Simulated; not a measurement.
H3OSi (SMILES [O][SiH3]) (doublet)

Input

```
crystal:
  periodic: [false, false, false]
  atoms:
    - {symbol: O, position_ang: [0.591788, 0.828653, 0.840260]}
    - {symbol: Si, position_ang: [-0.316173, 1.786202, -0.162116]}
    - {symbol: H, position_ang: [-1.114427, 0.748800, -0.880986]}
    - {symbol: H, position_ang: [0.517913, 2.555205, -1.121007]}
    - {symbol: H, position_ang: [-1.212920, 2.703218, 0.587160]}
basis:
  gaussian:
    orbitals: def2-TZVPD
hamiltonian:
  xc: pbe0
magnetization:
  spin_polarized: true
  initial_magnetization: 1
output: {forces: true, orbitals: {seedname: orbitals}}
```

Run with:

```sh
dft run input.yaml --threads 2 --pin off --max-ram 4350MiB --events-out events.jsonl --progress --plain --runs-dir runs
```

Geometry: PBE0-D4/def2-TZVP.

Computed with isolated molecule in a Gaussian basis; Kohn-Sham density functional theory, functional PBE0.

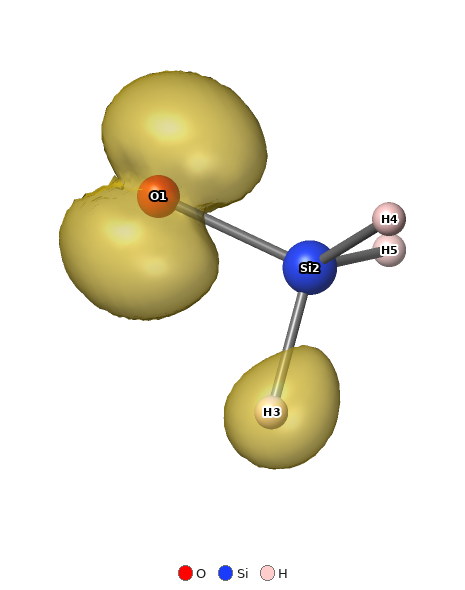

Figure 1. Isosurfaces of the spin density (α minus β) at +0.03 (yellow) and −0.03 e/Å³ (cyan), seen from one side.

Where is the unpaired spin?

The unpaired spin (1 electron) lies mostly on O1 (about 0.8), in electrons by Hirshfeld's partition.

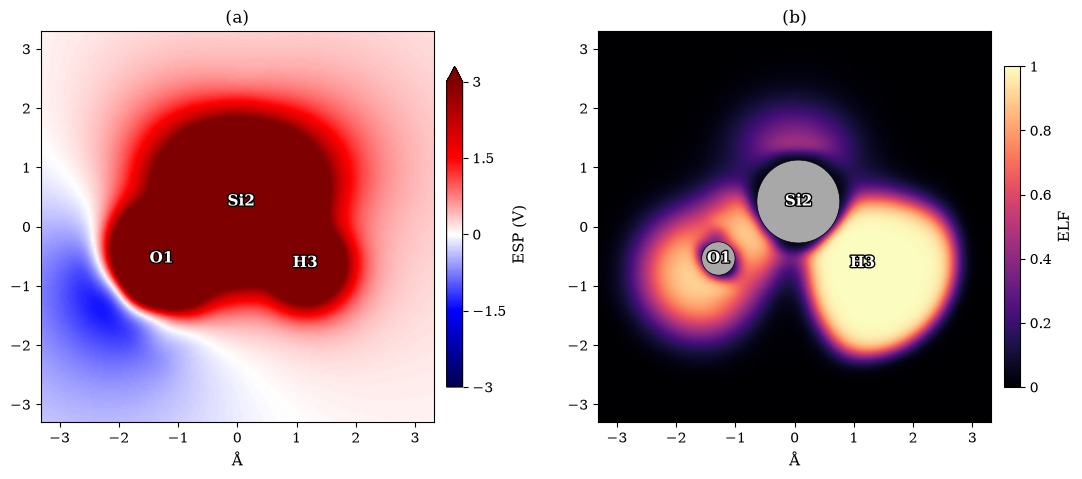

Figure 2. (a) electrostatic potential; (b) ELF on the plane of atoms O1, Si2 and H3. Grey discs cover the atomic cores in the ELF map.

Describe what can be read from this map.

Atoms in the plane: O, Si and H.
Si–O (1.66 Å): the ELF peaks at about 0.90 between the atoms: a shared but strongly polarised pair.
Si–H (1.49 Å): the ELF climbs to about 1 towards the hydrogen, as it does in any bond to H.
The ELF also peaks beside O1, away from the bonds: non-bonding electrons, paired or unpaired.
In this plane, outside the dense part of the molecule, the potential is most negative (−1.4 V) near O1.

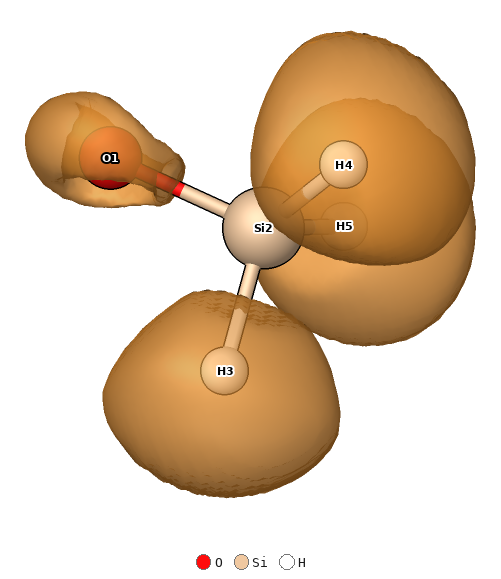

Figure 3. Isosurface of the electron localisation function at 0.85 (orange), seen from one side. Only the valence region is drawn (cores and ρ < 0.01 e/Å³ removed).

Describe the localisation domains.

At this value the surface marks out three regions around hydrogen nuclei and one region wrapped around O (its lone pairs, merged into a ring or cap).

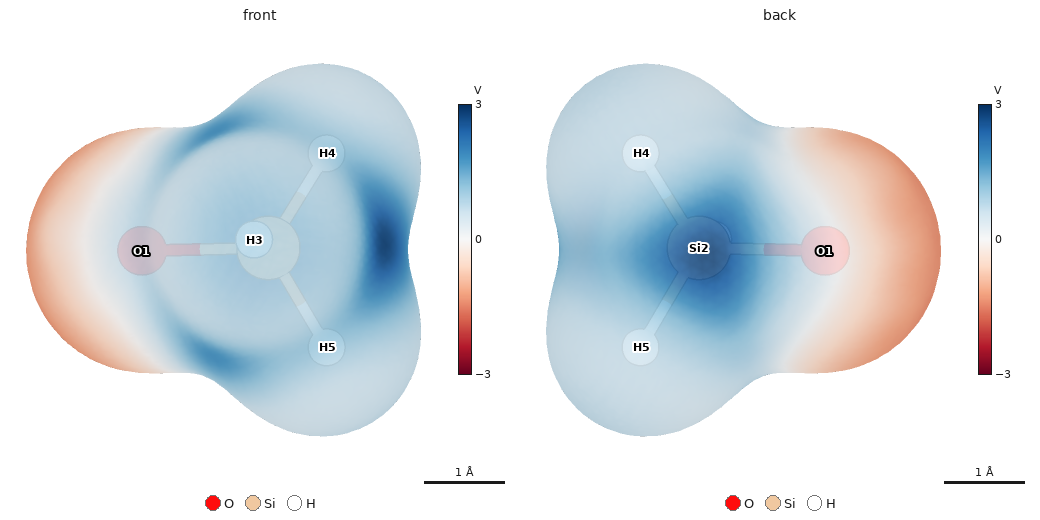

Figure 4. The molecular electrostatic potential painted on the density surface at 0.004 e/bohr³, seen from the front and from behind; red is negative and blue positive.

Describe the electrostatic potential map.

The most negative region (about −1.3 V) lies over O1, the most positive (about +2.7 V) over Si2. O1 is a likely acceptor of a hydrogen bond.

Time and hardware: the run behind this (5 atoms in its input) took 13 s of wall time on 2 threads of Intel Xeon at 2.5 GHz (Skylake/Cascade Lake). The host was shared, so the time is rough. The program was a development build.
